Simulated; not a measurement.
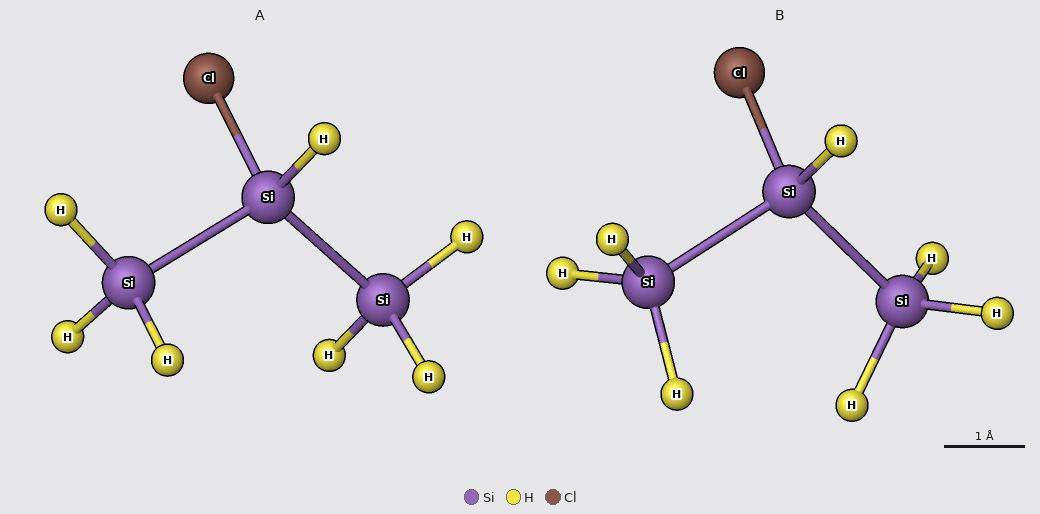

Two geometries of Si₃H₇Cl, drawn at one scale. One is the start of a relaxation, the other its converged end. Style: ball-and-stick. Shown from a free direction.

Theory: RKS BHLYP/STO-3G. Set-up: no spin polarisation; force threshold 0.02 eV/Å; at most 40 steps.

**Which geometry has the lower energy?**

Structure A is the relaxed one. The run prepares the start of a later molecular dynamics calculation, from a guessed geometry. An H atom moves most after the best rigid fit: 1.23 Å. Largest moves by element: H 1.23 Å, Si 0.20 Å, Cl 0.16 Å. Some distances before and after: Si–Si 2.218 → 2.255 Å, H–Si 1.460 → 1.432 Å, Cl–Si 2.130 → 2.117 Å. Bond angles that change, for instance: Si–Si–Si 109.5° → 115.9°, H–Si–Cl 109.4° → 104.1°. Among other motions, groups turn about Si–Si by about 50°, Si–Si by about 35°. After 19 accepted moves (22 points after the start) the energy has fallen by 0.214 eV. The largest force component goes from 1.3 to 0.015 eV/Å. The line search rejected the trial steps at points 5, 10, 19 of the run, counted from 0. The forces were under the threshold at step 17 (counted from 0), but the run went on from there. Cost: 60 s on 1 thread of Intel(R) Xeon(R) Platinum 8259CL CPU @ 2.50GHz (Skylake/Cascade Lake), on a shared host, peak memory 0.14 GiB.

Limits of the set-up: STO-3G is a minimal basis, so the numbers are rough.
